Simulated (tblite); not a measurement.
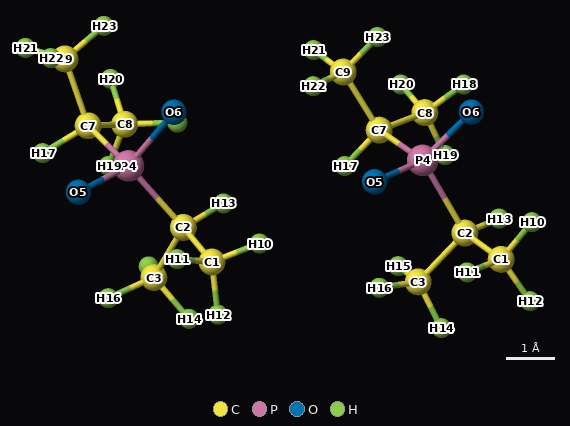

Two geometries of C6H14O2P (charge −1), drawn at one scale. One is the start of a relaxation, the other its converged end. Style: ball-and-stick. Shown from a free direction.

The calculation used tblite, GFN2-xTB geometry optimisation, gas phase. 

Q: Which one is relaxed?

A: The right one is the relaxed one. Over 112 geometry steps the energy falls by 49.3 kcal/mol. The largest move after the best rigid fit is that of H19, 1.12 Å. Largest moves by element: H 1.12 Å, O 0.51 Å, C 0.48 Å, P 0.23 Å. Among the contacts that change: P4–O6 1.718 → 1.491 Å, P4–C7 1.791 → 1.888 Å, C2–P4 1.804 → 1.888 Å, P4–O5 1.542 → 1.491 Å. Bond angles that change, for instance: C2–P4–C7 114.8° → 101.7°, O5–P4–O6 106.3° → 119.0°, P4–C7–C9 112.8° → 103.8°. Among other motions, groups turn about C1–C2 by about 40°, P4–C7 by about 25°, C7–C8 by about 25°.

Cost: the GFN2-xTB geometry optimisation behind this (23 atoms in its input) needed 0.99 s (wall time) on one thread of Arm Neoverse V1, with a peak memory of 0.18 GiB. The host was shared, so the time is rough.
